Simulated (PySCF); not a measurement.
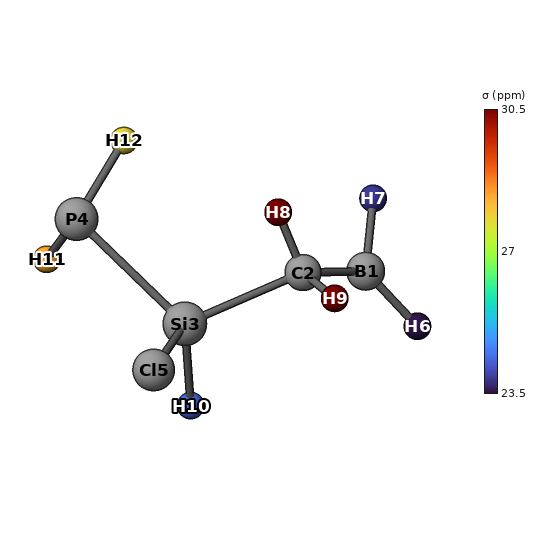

Atoms are coloured by their isotropic NMR shieldings (H only, the others grey). Geometry: a frame of a GFN2-xTB molecular-dynamics simulation, not a minimum. Method: GIAO PBE0/pcSseg-1 NMR shielding, non-relativistic, gas phase (PySCF 2.14.0).

Which H atom is the most shielded (lowest chemical shift)?

H8 (30.48 ppm).

Which H atom is the least shielded (highest chemical shift)?

H6 (23.56 ppm).

How wide is the range of H shifts?

6.92 ppm.

Give the isotropic NMR shieldings of the H atoms atom by atom.

```tsv
atom	σ (ppm)
H6	23.56
H7	23.89
H8	30.48
H9	30.47
H10	24.39
H11	28.37
H12	27.81
```

The PBE0/pcSseg-1 NMR shielding run behind this (12 atoms in its input) took 10 s (wall time) on one thread of Arm Neoverse V1, with a peak memory of 0.73 GiB. The host was shared with other jobs, which can slow a run.
